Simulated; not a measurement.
Molecular dynamics, with input and output: GeH5SClO (part 1 of 3)

- system: GeH5SClO
- method: RKS BHLYP/def2-SVP

It belongs to a series of runs on one base structure; here: dynamics from the highest image of the converged band.

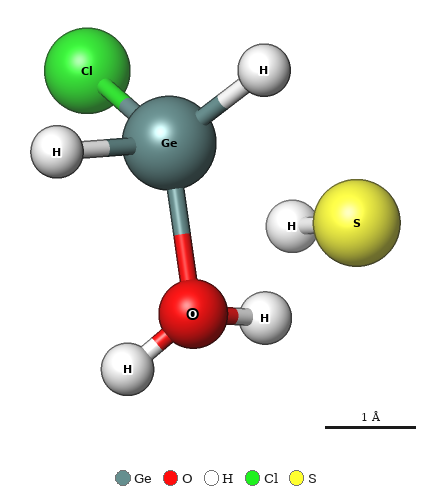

The structure as given in the input (ball-and-stick view, seen at a tilt). Sticks mark near contacts. Bond lengths as drawn: Cl–Ge 2.17 Å, Ge–H 1.52 to 1.54 Å, Ge–O 1.93 Å, H–O 0.96 to 1.12 Å and H–S 1.34 Å.

### Input file
```yaml
crystal:
  periodic: [false, false, false]
  atoms:
    - { symbol: Ge, position_ang: [0.035955, -0.169022, -0.060002] }
    - { symbol: O, position_ang: [-0.047336, -0.229619, 1.870591] }
    - { symbol: H, position_ang: [-0.84213, 0.012546, 2.353798] }
    - { symbol: H, position_ang: [1.419196, 0.137373, -0.60122] }
    - { symbol: H, position_ang: [-0.816824, 1.112729, -0.075469] }
    - { symbol: Cl, position_ang: [-1.271658, -1.461379, -1.206246] }
    - { symbol: S, position_ang: [1.232758, -2.421317, 0.99129] }
    - { symbol: H, position_ang: [0.168629, -3.209301, 0.781187] }
    - { symbol: H, position_ang: [0.409209, -1.243909, 1.964172] }
basis:
  gaussian: { orbitals: def2-SVP }
hamiltonian:
  xc: { name: BHLYP }
md:
  timestep: 0.5
  n_steps: 200
  ensemble: nve
  temperature: 100.0
  initial_velocities: maxwell_boltzmann
  seed: 11469
```

Run as:
```bash
dft run input.yaml --threads 2 --pin off --max-ram 3072MiB --backend cpu --events-out ev --progress --plain --runs-dir out
```

### Output
```
Engine: dft, aarch64-unknown-linux-gnu
Functional definition: BHLYP
  parameter a = 0.5
  exchange = (1 - a)*b88_x + a*exact_x
  correlation = lyp_c
1095 factors; integrals over basis functions are off by at most 3.6e-4 eV
mean field evaluation 1: about -81984.6190 eV, gradient 3.8e1 eV
mean field evaluation 2: about -81984.3033 eV, gradient 4.2e1 eV
mean field evaluation 4: about -81987.2272 eV, gradient 1.4e0 eV
mean field evaluation 8: about -81987.2592 eV, gradient 2.5e-2 eV
mean field evaluation 16: about -81987.2592 eV, gradient 2.4e-5 eV
mean field -81987.25921210 eV, -3012.9762030846 hartree, gradient 2.4e-5 eV, S^2 0.000000; 0 other end points of the search recorded, 0 dependent functions left out
the calculation of the forces begins
reference -81987.25937496 eV, -3012.9762090694 hartree; 39, 39 occupied and 68, 68 virtual orbitals, 1095 factors
md step     0: t =     0.00 fs  T =   100.0 K  F+E_penalty+E_count = -81987.25921210 eV  E_kin = 0.090482 eV  conserved = -81987.16873011 eV  (26 SCF iters)
these checks for a lower state are left out or cut short: starts, cluster_reference, orbital_swaps, neighbouring_geometries, increment
1095 factors; integrals over basis functions are off by at most 3.5e-4 eV
mean field -81987.25690850 eV, -3012.9761184286 hartree, gradient 1.6e-5 eV, S^2 0.000000; 0 other end points of the search recorded, 0 dependent functions left out
the calculation of the forces begins
reference -81987.25707145 eV, -3012.9761244171 hartree; 39, 39 occupied and 68, 68 virtual orbitals, 1095 factors
md step     1: t =     0.50 fs  T =    97.5 K  F+E_penalty+E_count = -81987.25690850 eV  E_kin = 0.088224 eV  conserved = -81987.16868469 eV  (32 SCF iters)
[... from here on the SCF iterations and repeated set-up lines of each step are left out, up to the last step ...]
md step     2: t =     1.00 fs  T =    90.7 K  F+E_penalty+E_count = -81987.25062956 eV  E_kin = 0.082040 eV  conserved = -81987.16858989 eV  (26 SCF iters)
md step     3: t =     1.50 fs  T =    81.1 K  F+E_penalty+E_count = -81987.24182599 eV  E_kin = 0.073355 eV  conserved = -81987.16847109 eV  (26 SCF iters)
md step     4: t =     2.00 fs  T =    70.7 K  F+E_penalty+E_count = -81987.23234942 eV  E_kin = 0.063995 eV  conserved = -81987.16835393 eV  (25 SCF iters)
md step     5: t =     2.50 fs  T =    61.7 K  F+E_penalty+E_count = -81987.22404267 eV  E_kin = 0.055783 eV  conserved = -81987.16825997 eV  (26 SCF iters)
md step     6: t =     3.00 fs  T =    55.5 K  F+E_penalty+E_count = -81987.21839304 eV  E_kin = 0.050189 eV  conserved = -81987.16820397 eV  (26 SCF iters)
md step     7: t =     3.50 fs  T =    53.2 K  F+E_penalty+E_count = -81987.21629031 eV  E_kin = 0.048097 eV  conserved = -81987.16819337 eV  (26 SCF iters)
md step     8: t =     4.00 fs  T =    54.9 K  F+E_penalty+E_count = -81987.21790320 eV  E_kin = 0.049674 eV  conserved = -81987.16822874 eV  (26 SCF iters)
md step     9: t =     4.50 fs  T =    60.1 K  F+E_penalty+E_count = -81987.22267350 eV  E_kin = 0.054370 eV  conserved = -81987.16830301 eV  (27 SCF iters)
md step    10: t =     5.00 fs  T =    67.4 K  F+E_penalty+E_count = -81987.22942801 eV  E_kin = 0.061025 eV  conserved = -81987.16840319 eV  (27 SCF iters)
md step    11: t =     5.50 fs  T =    75.2 K  F+E_penalty+E_count = -81987.23659659 eV  E_kin = 0.068087 eV  conserved = -81987.16850985 eV  (25 SCF iters)
md step    12: t =     6.00 fs  T =    81.7 K  F+E_penalty+E_count = -81987.24252574 eV  E_kin = 0.073926 eV  conserved = -81987.16859972 eV  (25 SCF iters)
md step    13: t =     6.50 fs  T =    85.3 K  F+E_penalty+E_count = -81987.24584823 eV  E_kin = 0.077198 eV  conserved = -81987.16865014 eV  (32 SCF iters)
md step    14: t =     7.00 fs  T =    85.3 K  F+E_penalty+E_count = -81987.24583663 eV  E_kin = 0.077192 eV  conserved = -81987.16864499 eV  (32 SCF iters)
md step    15: t =     7.50 fs  T =    81.8 K  F+E_penalty+E_count = -81987.24263820 eV  E_kin = 0.074054 eV  conserved = -81987.16858389 eV  (32 SCF iters)
md step    16: t =     8.00 fs  T =    76.0 K  F+E_penalty+E_count = -81987.23727397 eV  E_kin = 0.068790 eV  conserved = -81987.16848413 eV  (31 SCF iters)
md step    17: t =     8.50 fs  T =    69.6 K  F+E_penalty+E_count = -81987.23135421 eV  E_kin = 0.062975 eV  conserved = -81987.16837888 eV  (25 SCF iters)
md step    18: t =     9.00 fs  T =    64.4 K  F+E_penalty+E_count = -81987.22656536 eV  E_kin = 0.058261 eV  conserved = -81987.16830389 eV  (27 SCF iters)
md step    19: t =     9.50 fs  T =    61.7 K  F+E_penalty+E_count = -81987.22412009 eV  E_kin = 0.055838 eV  conserved = -81987.16828204 eV  (26 SCF iters)
md step    20: t =    10.00 fs  T =    62.0 K  F+E_penalty+E_count = -81987.22440391 eV  E_kin = 0.056090 eV  conserved = -81987.16831346 eV  (25 SCF iters)
md step    21: t =    10.50 fs  T =    64.8 K  F+E_penalty+E_count = -81987.22696633 eV  E_kin = 0.058589 eV  conserved = -81987.16837754 eV  (25 SCF iters)
md step    22: t =    11.00 fs  T =    68.9 K  F+E_penalty+E_count = -81987.23082808 eV  E_kin = 0.062383 eV  conserved = -81987.16844511 eV  (25 SCF iters)
md step    23: t =    11.50 fs  T =    73.4 K  F+E_penalty+E_count = -81987.23492495 eV  E_kin = 0.066432 eV  conserved = -81987.16849255 eV  (26 SCF iters)
md step    24: t =    12.00 fs  T =    77.3 K  F+E_penalty+E_count = -81987.23847754 eV  E_kin = 0.069968 eV  conserved = -81987.16850985 eV  (26 SCF iters)
md step    25: t =    12.50 fs  T =    80.3 K  F+E_penalty+E_count = -81987.24116105 eV  E_kin = 0.072661 eV  conserved = -81987.16849992 eV  (25 SCF iters)
md step    26: t =    13.00 fs  T =    82.4 K  F+E_penalty+E_count = -81987.24307371 eV  E_kin = 0.074600 eV  conserved = -81987.16847389 eV  (27 SCF iters)
md step    27: t =    13.50 fs  T =    84.1 K  F+E_penalty+E_count = -81987.24458013 eV  E_kin = 0.076137 eV  conserved = -81987.16844323 eV  (27 SCF iters)
md step    28: t =    14.00 fs  T =    85.9 K  F+E_penalty+E_count = -81987.24613049 eV  E_kin = 0.077713 eV  conserved = -81987.16841762 eV  (27 SCF iters)
md step    29: t =    14.50 fs  T =    88.1 K  F+E_penalty+E_count = -81987.24811212 eV  E_kin = 0.079710 eV  conserved = -81987.16840202 eV  (25 SCF iters)
md step    30: t =    15.00 fs  T =    91.0 K  F+E_penalty+E_count = -81987.25076106 eV  E_kin = 0.082363 eV  conserved = -81987.16839841 eV  (25 SCF iters)
md step    31: t =    15.50 fs  T =    94.7 K  F+E_penalty+E_count = -81987.25412284 eV  E_kin = 0.085716 eV  conserved = -81987.16840716 eV  (25 SCF iters)
md step    32: t =    16.00 fs  T =    99.0 K  F+E_penalty+E_count = -81987.25804810 eV  E_kin = 0.089621 eV  conserved = -81987.16842704 eV  (26 SCF iters)
md step    33: t =    16.50 fs  T =   103.6 K  F+E_penalty+E_count = -81987.26221653 eV  E_kin = 0.093762 eV  conserved = -81987.16845481 eV  (26 SCF iters)
md step    34: t =    17.00 fs  T =   108.0 K  F+E_penalty+E_count = -81987.26619219 eV  E_kin = 0.097707 eV  conserved = -81987.16848477 eV  (26 SCF iters)
md step    35: t =    17.50 fs  T =   111.6 K  F+E_penalty+E_count = -81987.26951795 eV  E_kin = 0.101009 eV  conserved = -81987.16850888 eV  (27 SCF iters)
md step    36: t =    18.00 fs  T =   114.2 K  F+E_penalty+E_count = -81987.27184982 eV  E_kin = 0.103333 eV  conserved = -81987.16851705 eV  (27 SCF iters)
md step    37: t =    18.50 fs  T =   115.6 K  F+E_penalty+E_count = -81987.27311442 eV  E_kin = 0.104614 eV  conserved = -81987.16850016 eV  (27 SCF iters)
md step    38: t =    19.00 fs  T =   116.2 K  F+E_penalty+E_count = -81987.27363957 eV  E_kin = 0.105184 eV  conserved = -81987.16845554 eV  (25 SCF iters)
md step    39: t =    19.50 fs  T =   116.9 K  F+E_penalty+E_count = -81987.27418001 eV  E_kin = 0.105788 eV  conserved = -81987.16839230 eV  (28 SCF iters)
md step    40: t =    20.00 fs  T =   118.7 K  F+E_penalty+E_count = -81987.27576579 eV  E_kin = 0.107434 eV  conserved = -81987.16833196 eV  (26 SCF iters)
md step    41: t =    20.50 fs  T =   122.7 K  F+E_penalty+E_count = -81987.27936476 eV  E_kin = 0.111062 eV  conserved = -81987.16830246 eV  (26 SCF iters)
md step    42: t =    21.00 fs  T =   129.5 K  F+E_penalty+E_count = -81987.28545956 eV  E_kin = 0.117135 eV  conserved = -81987.16832419 eV  (26 SCF iters)
md step    43: t =    21.50 fs  T =   138.5 K  F+E_penalty+E_count = -81987.29374256 eV  E_kin = 0.125345 eV  conserved = -81987.16839749 eV  (26 SCF iters)
md step    44: t =    22.00 fs  T =   148.8 K  F+E_penalty+E_count = -81987.30312281 eV  E_kin = 0.134626 eV  conserved = -81987.16849711 eV  (31 SCF iters)
md step    45: t =    22.50 fs  T =   158.6 K  F+E_penalty+E_count = -81987.31210395 eV  E_kin = 0.143519 eV  conserved = -81987.16858481 eV  (31 SCF iters)
md step    46: t =    23.00 fs  T =   166.6 K  F+E_penalty+E_count = -81987.31936276 eV  E_kin = 0.150735 eV  conserved = -81987.16862760 eV  (31 SCF iters)
md step    47: t =    23.50 fs  T =   172.0 K  F+E_penalty+E_count = -81987.32423747 eV  E_kin = 0.155621 eV  conserved = -81987.16861622 eV  (32 SCF iters)
md step    48: t =    24.00 fs  T =   175.0 K  F+E_penalty+E_count = -81987.32687681 eV  E_kin = 0.158311 eV  conserved = -81987.16856542 eV  (31 SCF iters)
md step    49: t =    24.50 fs  T =   176.3 K  F+E_penalty+E_count = -81987.32803015 eV  E_kin = 0.159529 eV  conserved = -81987.16850104 eV  (26 SCF iters)
md step    50: t =    25.00 fs  T =   177.1 K  F+E_penalty+E_count = -81987.32866725 eV  E_kin = 0.160224 eV  conserved = -81987.16844358 eV  (27 SCF iters)
md step    51: t =    25.50 fs  T =   178.2 K  F+E_penalty+E_count = -81987.32967227 eV  E_kin = 0.161273 eV  conserved = -81987.16839953 eV  (27 SCF iters)
md step    52: t =    26.00 fs  T =   180.6 K  F+E_penalty+E_count = -81987.33173489 eV  E_kin = 0.163369 eV  conserved = -81987.16836595 eV  (26 SCF iters)
md step    53: t =    26.50 fs  T =   184.6 K  F+E_penalty+E_count = -81987.33538351 eV  E_kin = 0.167044 eV  conserved = -81987.16833919 eV  (26 SCF iters)
md step    54: t =    27.00 fs  T =   190.9 K  F+E_penalty+E_count = -81987.34102879 eV  E_kin = 0.172707 eV  conserved = -81987.16832158 eV  (25 SCF iters)
md step    55: t =    27.50 fs  T =   199.6 K  F+E_penalty+E_count = -81987.34892604 eV  E_kin = 0.180605 eV  conserved = -81987.16832095 eV  (26 SCF iters)
md step    56: t =    28.00 fs  T =   210.8 K  F+E_penalty+E_count = -81987.35906128 eV  E_kin = 0.190716 eV  conserved = -81987.16834499 eV  (27 SCF iters)
md step    57: t =    28.50 fs  T =   224.0 K  F+E_penalty+E_count = -81987.37103457 eV  E_kin = 0.202638 eV  conserved = -81987.16839689 eV  (27 SCF iters)
md step    58: t =    29.00 fs  T =   238.2 K  F+E_penalty+E_count = -81987.38401561 eV  E_kin = 0.215544 eV  conserved = -81987.16847167 eV  (26 SCF iters)
md step    59: t =    29.50 fs  T =   252.3 K  F+E_penalty+E_count = -81987.39682285 eV  E_kin = 0.228266 eV  conserved = -81987.16855657 eV  (26 SCF iters)
md step    60: t =    30.00 fs  T =   264.7 K  F+E_penalty+E_count = -81987.40813075 eV  E_kin = 0.239498 eV  conserved = -81987.16863246 eV  (28 SCF iters)
md step    61: t =    30.50 fs  T =   274.2 K  F+E_penalty+E_count = -81987.41677562 eV  E_kin = 0.248098 eV  conserved = -81987.16867794 eV  (31 SCF iters)
md step    62: t =    31.00 fs  T =   280.1 K  F+E_penalty+E_count = -81987.42209473 eV  E_kin = 0.253420 eV  conserved = -81987.16867444 eV  (32 SCF iters)
md step    63: t =    31.50 fs  T =   282.5 K  F+E_penalty+E_count = -81987.42421030 eV  E_kin = 0.255597 eV  conserved = -81987.16861367 eV  (31 SCF iters)
md step    64: t =    32.00 fs  T =   282.5 K  F+E_penalty+E_count = -81987.42415476 eV  E_kin = 0.255653 eV  conserved = -81987.16850182 eV  (31 SCF iters)
md step    65: t =    32.50 fs  T =   282.3 K  F+E_penalty+E_count = -81987.42375914 eV  E_kin = 0.255396 eV  conserved = -81987.16836292 eV  (25 SCF iters)
md step    66: t =    33.00 fs  T =   284.1 K  F+E_penalty+E_count = -81987.42526636 eV  E_kin = 0.257031 eV  conserved = -81987.16823512 eV  (26 SCF iters)
md step    67: t =    33.50 fs  T =   290.2 K  F+E_penalty+E_count = -81987.43071697 eV  E_kin = 0.262554 eV  conserved = -81987.16816334 eV  (26 SCF iters)
md step    68: t =    34.00 fs  T =   301.8 K  F+E_penalty+E_count = -81987.44124672 eV  E_kin = 0.273065 eV  conserved = -81987.16818210 eV  (25 SCF iters)
md step    69: t =    34.50 fs  T =   318.6 K  F+E_penalty+E_count = -81987.45655329 eV  E_kin = 0.288256 eV  conserved = -81987.16829739 eV  (25 SCF iters)
md step    70: t =    35.00 fs  T =   338.6 K  F+E_penalty+E_count = -81987.47481701 eV  E_kin = 0.306342 eV  conserved = -81987.16847549 eV  (27 SCF iters)
md step    71: t =    35.50 fs  T =   358.7 K  F+E_penalty+E_count = -81987.49322723 eV  E_kin = 0.324573 eV  conserved = -81987.16865412 eV  (27 SCF iters)
md step    72: t =    36.00 fs  T =   376.0 K  F+E_penalty+E_count = -81987.50895125 eV  E_kin = 0.340182 eV  conserved = -81987.16876939 eV  (31 SCF iters)
md step    73: t =    36.50 fs  T =   388.3 K  F+E_penalty+E_count = -81987.52012503 eV  E_kin = 0.351340 eV  conserved = -81987.16878525 eV  (32 SCF iters)
md step    74: t =    37.00 fs  T =   395.4 K  F+E_penalty+E_count = -81987.52643104 eV  E_kin = 0.357726 eV  conserved = -81987.16870461 eV  (32 SCF iters)
md step    75: t =    37.50 fs  T =   398.4 K  F+E_penalty+E_count = -81987.52908058 eV  E_kin = 0.360520 eV  conserved = -81987.16856047 eV  (31 SCF iters)
md step    76: t =    38.00 fs  T =   400.0 K  F+E_penalty+E_count = -81987.53030934 eV  E_kin = 0.361909 eV  conserved = -81987.16839998 eV  (27 SCF iters)
md step    77: t =    38.50 fs  T =   402.7 K  F+E_penalty+E_count = -81987.53263691 eV  E_kin = 0.364368 eV  conserved = -81987.16826876 eV  (27 SCF iters)
md step    78: t =    39.00 fs  T =   408.8 K  F+E_penalty+E_count = -81987.53813645 eV  E_kin = 0.369935 eV  conserved = -81987.16820128 eV  (26 SCF iters)
md step    79: t =    39.50 fs  T =   419.6 K  F+E_penalty+E_count = -81987.54787930 eV  E_kin = 0.379664 eV  conserved = -81987.16821497 eV  (25 SCF iters)
md step    80: t =    40.00 fs  T =   434.7 K  F+E_penalty+E_count = -81987.56165537 eV  E_kin = 0.393348 eV  conserved = -81987.16830701 eV  (28 SCF iters)
md step    81: t =    40.50 fs  T =   452.7 K  F+E_penalty+E_count = -81987.57803241 eV  E_kin = 0.409581 eV  conserved = -81987.16845121 eV  (25 SCF iters)
md step    82: t =    41.00 fs  T =   471.0 K  F+E_penalty+E_count = -81987.59479064 eV  E_kin = 0.426191 eV  conserved = -81987.16859995 eV  (31 SCF iters)
md step    83: t =    41.50 fs  T =   487.4 K  F+E_penalty+E_count = -81987.60968431 eV  E_kin = 0.440988 eV  conserved = -81987.16869587 eV  (31 SCF iters)
md step    84: t =    42.00 fs  T =   500.2 K  F+E_penalty+E_count = -81987.62132672 eV  E_kin = 0.452630 eV  conserved = -81987.16869663 eV  (32 SCF iters)
md step    85: t =    42.50 fs  T =   509.7 K  F+E_penalty+E_count = -81987.62981790 eV  E_kin = 0.461217 eV  conserved = -81987.16860118 eV  (31 SCF iters)
md step    86: t =    43.00 fs  T =   517.5 K  F+E_penalty+E_count = -81987.63672039 eV  E_kin = 0.468260 eV  conserved = -81987.16845991 eV  (31 SCF iters)
md step    87: t =    43.50 fs  T =   526.0 K  F+E_penalty+E_count = -81987.64427334 eV  E_kin = 0.475926 eV  conserved = -81987.16834738 eV  (26 SCF iters)
md step    88: t =    44.00 fs  T =   537.1 K  F+E_penalty+E_count = -81987.65425312 eV  E_kin = 0.485937 eV  conserved = -81987.16831603 eV  (26 SCF iters)
md step    89: t =    44.50 fs  T =   551.3 K  F+E_penalty+E_count = -81987.66717704 eV  E_kin = 0.498812 eV  conserved = -81987.16836548 eV  (26 SCF iters)
md step    90: t =    45.00 fs  T =   567.9 K  F+E_penalty+E_count = -81987.68229579 eV  E_kin = 0.513842 eV  conserved = -81987.16845381 eV  (26 SCF iters)
```

The BHLYP/def2-SVP dynamics run behind this (9 atoms in its input) took 9 min (wall time) on 2 threads of Arm Neoverse V2, with a peak memory of 0.26 GiB. The host was shared, and the program was a development build.
